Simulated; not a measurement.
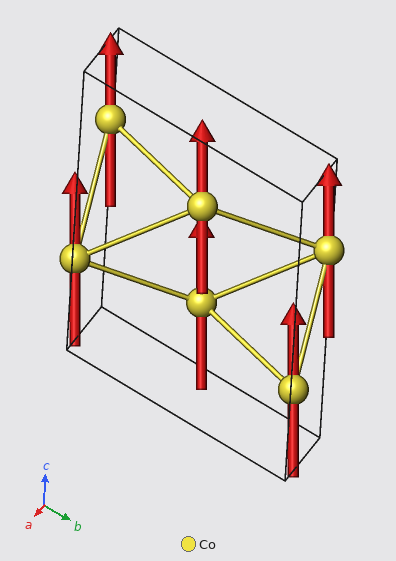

Ball-and-stick drawing of the structure, looking slightly off an axis. Atoms at the boundary of the cell (the run's own, in a reduced setting) (the box) are drawn once for each face, edge or corner they touch. Arrows are the site magnetic moments above 0.25 μB; longer means larger, and red and blue are up and down (without spin-orbit coupling the axis itself is arbitrary).

This is the state reached for Co. Run with DFT PBEsol, scalar-relativistic, plane waves, PAW and these settings: wavefunction cutoff 600 eV, k-points about 0.15 Å⁻¹ apart, Gaussian smearing of 0.05 eV, collinear spins.

### Characterise the magnetic order.

Ferromagnetic (within this cell). Site moments: 4 Co +1.6 μB. The net spin moment of the whole cell is 6.3 μB, including what lies between the atoms and on sites without an arrow.

The structure was taken from the standard structure of this element. Earlier steps of the study may have refined or changed the cell and positions. It went into a calculation with the program.

Run time: the PBEsol single point behind this (4 atoms in its input) needed 1.8 min of wall time on 4 threads (processor not recorded). The program was a development build.
